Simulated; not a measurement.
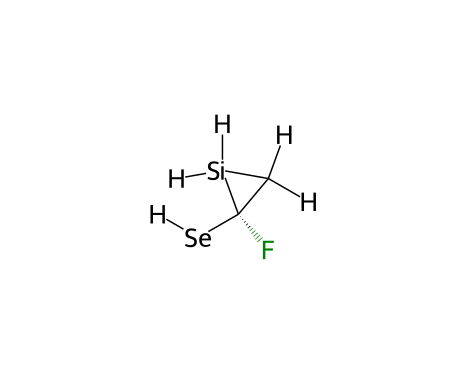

Simulated data, not a measurement (program: the program).

Skeletal drawing of a molecule.

### Give its SMILES.

F[C@@]1([SeH])C[SiH2]1

### What is the molecular formula?

C2H5FSeSi.

### An optimisation with PBE0-D4/def2-TZVP gave a structure of which point group?

C1.

A run of the PBE0-D4/def2-TZVP relaxation behind this (10 atoms in its input) took 37 s of wall time on 4 threads of Arm Neoverse V1. The host was shared, and the program was a development build.
